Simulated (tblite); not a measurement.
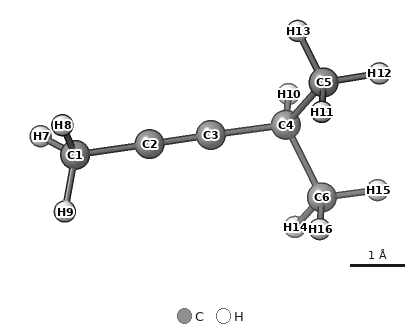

The starting structure (ball-and-stick view, seen at a tilt; atoms are numbered from 1 in the order of the input). Bond lengths as drawn: C–C 1.20 to 1.53 Å and C–H 1.09 to 1.10 Å.

## Run report: C$_{6}$H$_{10}$, molecular dynamics (part 1 of 2)

- system: C$_{6}$H$_{10}$, SMILES CC#CC(C)C
- method: GFN2-xTB Langevin dynamics, gas phase (tblite 0.8.0)

## Input
```
{"job": {"dt": 1.5, "steps": 5000, "equilibration": 400, "friction": 0.005, "h_mass": 4.0, "temperature": 200, "xc": "GFN2-xTB", "basis": "xTB", "kind": "md"}, "charge": 0, "multiplicity": 1}
C     -3.062886    -0.433076    -0.114966
C     -1.650380    -0.220881    -0.352568
C     -0.483349    -0.045595    -0.560241
C      0.939452     0.164262    -0.782438
C      1.388791     1.461587    -0.105144
C      1.732540    -1.034218    -0.254973
H     -3.583199    -0.583984    -1.060799
H     -3.491386     0.433261     0.388996
H     -3.208460    -1.312923     0.511817
H      1.107601     0.252704    -1.863857
H      1.229582     1.399936     0.969486
H      2.446437     1.637469    -0.291463
H      0.821581     2.307347    -0.488000
H      1.410718    -1.949798    -0.746456
H      2.795639    -0.893807    -0.439896
H      1.576924    -1.146507     0.816052
```

The first line tells a small driver script what to run in tblite; the rest is the geometry in Å.

Launched with:
```bash
OMP_NUM_THREADS=1 python <driver script> task.json out
```

## Log
```
t/fs     T/K   E - E0/eV
     0.0    167.0    -0.0000
   337.5    212.1     0.4095
   675.0    175.7     0.2907
  1012.5    204.7     0.2088
  1350.0    195.0     0.3842
  1687.5    183.9     0.4817
  2025.0    237.2     0.3282
  2362.5    244.7     0.3375
  2700.0    193.0     0.3054
  3037.5    173.4     0.3660
  3375.0    195.8     0.2776
  3712.5    198.2     0.4256
  4050.0    246.2     0.4414
  4387.5    196.8     0.3255
  4725.0    198.5     0.2723
  5062.5    174.3     0.3437
  5400.0    206.6     0.2926
  5737.5    292.3     0.4318
  6075.0    202.1     0.3056
  6412.5    237.4     0.3155
  6750.0    170.4     0.4442
  7087.5    198.3     0.2971
  7425.0    208.1     0.4008
  7762.5    152.0     0.4866
  8100.0    216.3     0.3270
```

## Trajectory as extended XYZ (Å, eV, eV/Å), 25 frames, from step=0 to step=5400
```
16
Properties=species:S:1:pos:R:3:forces:R:3 step=0 time_fs=0.0 energy=-486.73631 temperature=167.0
C    -3.0629   -0.4331   -0.1150   -0.0010   0.0010   0.0000
C    -1.6504   -0.2209   -0.3526   -0.0020  -0.0020   0.0020
C    -0.4833   -0.0456   -0.5602    0.0020  -0.0010  -0.0020
C     0.9395    0.1643   -0.7824   -0.0020   0.0030   0.0000
C     1.3888    1.4616   -0.1051   -0.0010   0.0000   0.0010
C     1.7325   -1.0342   -0.2550    0.0000   0.0020   0.0000
H    -3.5832   -0.5840   -1.0608   -0.0020   0.0000  -0.0010
H    -3.4914    0.4333    0.3890    0.0010   0.0010   0.0000
H    -3.2085   -1.3129    0.5118    0.0020   0.0000   0.0000
H     1.1076    0.2527   -1.8639   -0.0010  -0.0010  -0.0020
H     1.2296    1.3999    0.9695    0.0010  -0.0020   0.0010
H     2.4464    1.6375   -0.2915   -0.0010  -0.0020   0.0010
H     0.8216    2.3073   -0.4880    0.0020   0.0000   0.0000
H     1.4107   -1.9498   -0.7465    0.0010  -0.0020   0.0000
H     2.7956   -0.8938   -0.4399    0.0010   0.0010  -0.0010
H     1.5769   -1.1465    0.8161    0.0000   0.0020   0.0020
16
Properties=species:S:1:pos:R:3:forces:R:3 step=225 time_fs=337.5 energy=-486.32682 temperature=212.1
C    -2.5530    1.0400    0.1593    0.6140  -0.1740   1.2440
C    -1.1952    0.8216   -0.3638   -0.8040  -0.0080   0.4200
C    -0.0351    0.6693   -0.6247   -0.7750   0.2390   0.2140
C     1.3680    0.4527   -0.8655   -0.4420   0.5920   1.2120
C     2.1766    1.6342   -0.3096    1.5990  -0.4880   0.6230
C     1.7121   -0.9013   -0.2529    0.2080  -1.0140  -0.5900
H    -3.3221    0.3628   -0.2498    0.4990   0.5230  -0.0400
H    -2.7971    2.1017    0.0825   -0.2570  -0.2080  -0.4490
H    -2.5107    0.8705    1.2820   -0.0280  -0.1060  -1.0870
H     1.5245    0.4393   -1.8964    0.2900  -0.2960  -1.9410
H     2.3549    1.3759    0.7537   -0.1760   0.6870  -0.3450
H     3.2091    1.6305   -0.7793   -1.1350   0.1440   0.3600
H     1.7393    2.6452   -0.4138    0.0750  -0.8850  -0.0050
H     1.0954   -1.6940   -0.7879    0.7590   0.8600   0.7520
H     2.7807   -1.1130   -0.4450   -0.4890  -0.0540   0.2310
H     1.5104   -0.9691    0.8300    0.0640   0.1860  -0.5990
16
Properties=species:S:1:pos:R:3:forces:R:3 step=450 time_fs=675.0 energy=-486.44558 temperature=175.7
C    -2.3212    1.5488   -0.2270   -1.4810   1.2340  -1.1270
C    -0.9781    1.1083   -0.3342   -0.2790  -0.0690   0.0340
C     0.1248    0.6713   -0.3885    2.1200  -0.6100   0.0020
C     1.5328    0.2086   -0.5277   -1.5200  -1.4240  -0.1600
C     2.4971    1.2937   -0.1716    0.3500   0.1940   0.7360
C     1.7459   -1.0569    0.3727   -1.2440   0.7190  -0.2120
H    -2.9532    1.1483   -1.1021    0.7980   0.5440   1.3080
H    -2.3346    2.6809   -0.2660   -0.1060  -1.0630  -0.1100
H    -2.7493    1.2697    0.7282   -0.1920  -0.2290   0.0220
H     1.5742   -0.0617   -1.6135    0.4920  -0.0610   0.6560
H     2.1763    1.8096    0.7320   -0.0810   0.0600   0.0020
H     3.4938    0.9186    0.0299    0.1520  -0.2360  -0.1100
H     2.5570    1.9889   -0.9707    0.0800   0.7950  -0.6030
H     1.0571   -1.8573    0.1044    0.0950   0.0360  -0.2610
H     2.7408   -1.4240    0.3745    0.8670  -0.1850  -0.3800
H     1.5067   -0.8158    1.4020   -0.0500   0.2970   0.2030
16
Properties=species:S:1:pos:R:3:forces:R:3 step=675 time_fs=1012.5 energy=-486.52749 temperature=204.7
C    -1.6355    2.4136   -0.0615    0.3960   0.4550   0.3010
C    -0.3301    1.7866   -0.1724   -0.7820  -0.0730  -0.3180
C     0.6387    1.1150   -0.3735    0.6300  -0.0580  -0.2210
C     1.9109    0.4250   -0.4446    1.5560   0.3160   1.0350
C     2.9924    1.2020    0.4254   -0.1160  -0.4180  -0.8860
C     1.7503   -0.9755    0.1795   -0.3060   0.1190   0.0260
H    -1.5219    3.4962   -0.2122   -0.1600  -0.2680   0.0220
H    -2.0218    2.2255    0.9308   -0.0540   0.1230   0.4190
H    -2.3767    2.0176   -0.7401    0.1000  -0.1260  -0.4700
H     2.3668    0.3981   -1.4621   -0.7260  -0.1190   0.4190
H     2.7499    1.2855    1.4699   -0.4600  -0.1700   0.3040
H     3.9474    0.6547    0.3685   -0.3410   0.3280  -0.1520
H     3.1097    2.2215    0.0551    0.1110  -0.1940  -0.1340
H     0.8832   -1.4839   -0.2620    0.4330  -0.0460  -0.0480
H     2.6631   -1.5867    0.0933   -0.4860   0.3010  -0.0460
H     1.5049   -0.8291    1.2410    0.2050  -0.1700  -0.2530
16
Properties=species:S:1:pos:R:3:forces:R:3 step=900 time_fs=1350.0 energy=-486.35206 temperature=195.0
C    -1.1332    3.3988    0.0518   -1.4330   0.4450  -0.2550
C    -0.3640    2.2181    0.1493    0.4640   0.0130  -0.1370
C     0.4007    1.3114    0.0560    1.2970  -1.0440   0.0780
C     1.4331    0.2885    0.2024    0.7220   0.3500   0.7690
C     2.6634    0.8294    0.9594    0.9490  -0.2010   0.1540
C     0.9484   -0.8340    1.0861    0.3470  -1.9380  -0.4150
H    -0.6561    4.1279   -0.6168   -0.4200  -0.3030  -0.0160
H    -1.2453    3.8472    1.0188    0.1260   0.3850   0.6770
H    -2.1641    3.1013   -0.2307    0.4550   0.4940  -0.3900
H     1.8180   -0.0731   -0.7692   -0.5370   0.0780   0.2120
H     2.4913    1.0436    2.0227   -0.4540   0.3870  -0.4810
H     3.4136    0.0120    1.0288   -0.2500   0.4600  -0.4640
H     3.1192    1.6935    0.4594   -0.1660  -0.2340   0.2440
H     0.0502   -1.2742    0.6962   -0.5180  -0.2690  -0.2570
H     1.6959   -1.6614    1.1778   -0.3370   0.5770  -0.4150
H     0.7585   -0.5746    2.0986   -0.2440   0.8000   0.6970
16
Properties=species:S:1:pos:R:3:forces:R:3 step=1125 time_fs=1687.5 energy=-486.25463 temperature=183.9
C    -0.4306    3.6582    0.2792    2.2030  -0.5440  -0.2720
C     0.1398    2.3252    0.4241    0.7790  -1.2850   0.6160
C     0.6824    1.2732    0.7007   -0.5370   0.7480  -1.0210
C     1.1188   -0.1343    0.6462   -1.6680   0.4430   0.1000
C     2.4201   -0.3983    1.3422   -0.0430   0.1510   2.5700
C    -0.1110   -0.9897    1.0925    1.1510   0.0250   1.5680
H    -0.8436    3.7029   -0.6989   -0.7530   0.2270  -0.5900
H     0.4013    4.3792    0.3189   -0.2320  -0.0340   0.0430
H    -1.0810    3.8388    1.0782   -1.1800   0.3840   0.8140
H     1.2700   -0.4360   -0.3739    0.0360   0.1530  -0.9090
H     2.5534    0.2995    2.2457   -0.2690  -1.0720  -1.0140
H     2.3882   -1.4555    1.7187    0.5520   0.9740  -0.4010
H     3.2479   -0.1789    0.6950    0.3360  -0.2950  -0.2150
H    -0.8653   -0.9902    0.3435   -0.5590   0.2340  -0.3950
H     0.2172   -2.0189    1.2460   -0.0150  -0.0500  -0.0870
H    -0.5154   -0.6510    2.0751    0.1990  -0.0600  -0.8070
16
Properties=species:S:1:pos:R:3:forces:R:3 step=1350 time_fs=2025.0 energy=-486.40807 temperature=237.2
C    -0.0796    3.2424   -0.6049    0.9180   0.3520   1.5990
C     0.3234    1.9890    0.0363    0.1560  -0.4560   0.0140
C     0.6738    0.9526    0.5471   -0.3450   0.9410  -0.6690
C     1.1916   -0.3004    1.0592    0.0170  -0.3640   0.2740
C     2.5059   -0.0331    1.7593    1.7710  -0.5770   0.1770
C     0.2201   -0.9601    2.0460   -1.6200  -0.2860  -2.2060
H    -0.1467    3.1396   -1.6599   -0.4060  -0.2370  -0.7580
H     0.7253    3.9971   -0.4216   -0.5240  -0.4250   0.0070
H    -0.9962    3.6084   -0.1266    0.1190  -0.0800  -0.3990
H     1.3202   -0.9942    0.1842    0.0450   0.4350   0.6410
H     2.4539    0.8183    2.4598   -0.1090  -0.3480  -0.4560
H     2.8158   -0.9396    2.3853   -0.2440   1.1120  -1.0020
H     3.2976    0.1897    0.9768   -0.6990  -0.2670   1.1060
H    -0.7596   -0.9004    1.4834    0.5670  -0.4160   0.8140
H     0.4597   -2.0109    2.1913    0.0660   0.1390   0.1470
H     0.0650   -0.4554    2.9647    0.2870   0.4780   0.7110
16
Properties=species:S:1:pos:R:3:forces:R:3 step=1575 time_fs=2362.5 energy=-486.39878 temperature=244.7
C    -0.7716    2.7375   -0.6635   -0.7130  -2.0060   1.0780
C     0.1222    1.7543    0.0031   -0.3720   0.5480  -0.2320
C     0.8071    0.9562    0.5868   -1.1870   0.4590  -0.6800
C     1.5446   -0.0412    1.3134    0.5000   0.3160   0.2160
C     2.7668    0.6935    1.8672   -0.0460   0.3510   1.0130
C     0.7300   -0.6418    2.4651    1.4870   0.5630   0.3790
H    -1.4654    3.1360    0.0984    0.4490   0.0830  -0.2750
H    -1.4086    2.1707   -1.3696    0.3710   0.2980   0.1050
H    -0.2470    3.5003   -1.1672    0.5700   0.7500  -0.3950
H     1.8999   -0.8009    0.6181   -0.1110  -0.3140  -0.0550
H     2.4303    1.5461    2.5298    0.3870  -0.4250  -1.2020
H     3.2092    0.0239    2.6026    0.7180  -0.1110  -0.3560
H     3.4494    0.9940    1.0396   -0.4610  -0.0820   1.0100
H    -0.1806   -1.0181    2.1485   -1.8380  -0.5340  -0.7890
H     1.2467   -1.4820    2.9323    0.2620   0.2560   0.0520
H     0.5547    0.1500    3.1919   -0.0170  -0.1520   0.1320
16
Properties=species:S:1:pos:R:3:forces:R:3 step=1800 time_fs=2700.0 energy=-486.43087 temperature=193.0
C    -0.9026    2.5260   -0.5581    0.6170  -0.4110  -0.0250
C     0.0422    1.5608   -0.0097   -0.0640  -0.1700  -0.1240
C     0.7684    0.7059    0.4211    0.8050  -0.5140   1.2470
C     1.7297   -0.1261    1.2520   -1.5420   0.1340  -1.8140
C     2.5914    0.7668    2.0894    1.6520  -0.0980   0.5410
C     1.0115   -1.1951    2.0870   -0.8210   0.3640  -1.2500
H    -1.0126    3.3057    0.1687   -0.2340   0.4710   0.4090
H    -1.8498    2.0639   -0.7641   -0.4660  -0.2670   0.0440
H    -0.5509    2.9718   -1.4774    0.2970   0.0300  -0.2770
H     2.3332   -0.6960    0.5395    0.3180   0.1970  -0.1230
H     2.1381    1.5947    2.5986   -0.7570   0.1850   0.0390
H     3.0696    0.1510    2.8645   -0.0490   0.1110  -0.0820
H     3.4184    1.1962    1.5122   -0.2050  -0.0570  -0.1300
H     0.4670   -1.9238    1.4347    0.3360   0.7190   0.5700
H     1.7402   -1.7179    2.6470    0.6110  -0.5990   0.5990
H     0.3342   -0.6824    2.7429   -0.4970  -0.0960   0.3740
16
Properties=species:S:1:pos:R:3:forces:R:3 step=2025 time_fs=3037.5 energy=-486.37031 temperature=173.4
C    -1.1858    2.7506    0.3383    0.2810  -0.1430  -1.8720
C    -0.2304    1.6298    0.2184   -1.8170   1.7390   0.5300
C     0.6440    0.8338    0.3039    1.1290  -0.8410  -0.0730
C     1.8223    0.0158    0.5099    0.5800   0.0380   0.8460
C     2.5986    0.7265    1.6704   -0.9350  -1.2090   0.2720
C     1.4165   -1.4386    0.8207   -0.4130   0.9130   0.3460
H    -0.8778    3.3889    1.1707   -0.4250  -0.3030  -0.0420
H    -2.2589    2.4450    0.3264    0.9500   0.1180   0.4510
H    -1.0421    3.3463   -0.6136   -0.2070  -0.3270   0.8880
H     2.4828    0.0511   -0.3466    0.0800  -0.0580  -0.4990
H     1.9915    0.6895    2.5895    0.3470  -0.1360  -0.2810
H     3.5766    0.3070    1.8390    0.1440  -0.5200   0.1110
H     2.7620    1.7426    1.4452   -0.0230   1.2090  -0.4520
H     1.0207   -1.8957   -0.0645    0.1470  -0.3570  -0.5430
H     2.1959   -2.0354    1.2734    0.1840   0.0470  -0.1140
H     0.5690   -1.3755    1.4949   -0.0220  -0.1710   0.4320
16
Properties=species:S:1:pos:R:3:forces:R:3 step=2250 time_fs=3375.0 energy=-486.45871 temperature=195.8
C    -1.4097    2.3964    0.8622   -0.1590   0.4380  -0.4600
C    -0.1423    1.7421    0.6030   -0.5510  -0.1040  -0.0960
C     0.9225    1.2717    0.3251   -0.5390   0.0690  -0.1760
C     2.2445    0.7730    0.0653    0.7700  -1.0220  -0.1390
C     2.9493    0.7668    1.4264    0.0340   0.0720  -0.6490
C     2.2132   -0.6022   -0.6607   -0.6830   0.5820   0.4380
H    -2.1251    1.8450    1.4679    0.3420  -0.1970   0.1640
H    -1.9400    2.6715   -0.0597    0.2610  -0.3110  -0.0930
H    -1.1632    3.3434    1.3230   -0.1020   0.2540   0.4750
H     2.7437    1.4736   -0.5684    0.4200   0.5950  -0.7350
H     2.3432    0.0790    1.9747    0.0660  -0.2600   1.0540
H     4.0003    0.4573    1.4175   -0.3550   0.0390  -0.1750
H     2.8631    1.7900    1.7876    0.1490  -0.2180   0.4400
H     1.6026   -0.4658   -1.5436   -0.2750  -0.1420  -0.1760
H     3.1618   -0.9667   -1.0032    0.6240   0.1210   0.1680
H     1.7581   -1.3604   -0.0228   -0.0020   0.0850  -0.0410
16
Properties=species:S:1:pos:R:3:forces:R:3 step=2475 time_fs=3712.5 energy=-486.31068 temperature=198.2
C    -1.5450    2.1926    0.0332    0.2510  -1.0770  -0.6000
C    -0.2073    1.6833   -0.1529    2.1110  -0.2210  -0.5040
C     0.9027    1.2189   -0.3236   -1.2420   1.4490  -0.0510
C     2.2993    0.9545   -0.6579    0.2240  -0.6820  -0.0820
C     2.8306   -0.0192    0.4139   -1.2000   0.8720   0.5940
C     2.3321    0.2105   -2.0142    1.7260  -0.4370   0.2600
H    -2.1197    1.2729    0.1126   -0.7900   0.3220  -0.2070
H    -1.8482    2.8838   -0.7485   -0.0530  -0.4200  -0.3730
H    -1.6162    2.7370    0.9254   -0.0380   0.6330   1.4940
H     2.8981    1.9181   -0.6667   -0.6470  -0.9640  -0.1450
H     2.1230   -0.8551    0.4228    0.1780   0.0800   0.3370
H     3.7966   -0.4233    0.2034    0.6310   0.1470   0.0020
H     2.7697    0.5399    1.3804    0.3740  -0.8290  -0.5570
H     1.8707    0.8123   -2.7762   -0.1620  -0.0160  -0.3260
H     3.4297    0.0146   -2.2974   -1.5030   0.3240   0.2670
H     1.8521   -0.7874   -1.9247    0.1410   0.8190  -0.1080
16
Properties=species:S:1:pos:R:3:forces:R:3 step=2700 time_fs=4050.0 energy=-486.29495 temperature=246.2
C    -1.3328    1.5776    0.7352   -0.6580  -0.7470  -0.7070
C    -0.0756    1.1947    0.1437    1.4910  -0.5030  -0.5120
C     0.9635    0.8245   -0.3572   -1.2490   1.0290   0.5960
C     2.2291    0.5665   -1.0124   -0.1350  -1.8300  -0.2210
C     2.9381   -0.5312   -0.2390    0.9700  -1.0940  -0.0650
C     1.9474    0.0366   -2.4306   -1.2860   2.3730  -0.6950
H    -1.6476    0.8144    1.4951   -0.0660   0.7450  -0.8910
H    -2.0321    1.7556   -0.1191    0.0060  -0.7780   0.7250
H    -1.2753    2.5456    1.1658    0.3640   0.7660   0.8420
H     2.8384    1.4253   -1.0535    0.5990   1.2580  -0.0770
H     2.2042   -1.3237   -0.0800    0.3370  -0.2250  -0.0920
H     3.8540   -0.9326   -0.7551   -1.0500   0.2820   0.0210
H     3.3249   -0.2678    0.7320   -0.2060   0.5680   0.4190
H     1.2325    0.8461   -2.8798    1.2150  -1.4580   0.2590
H     2.8168   -0.0757   -3.0809   -0.0780   0.1520   0.3510
H     1.4010   -0.8798   -2.3956   -0.2550  -0.5360   0.0470
```

Cost: the tblite run behind this (16 atoms in its input) took 21 s on one thread of Intel Xeon Platinum 8581C, with a peak memory of 0.38 GiB. The host was shared with other jobs, which can slow a run.
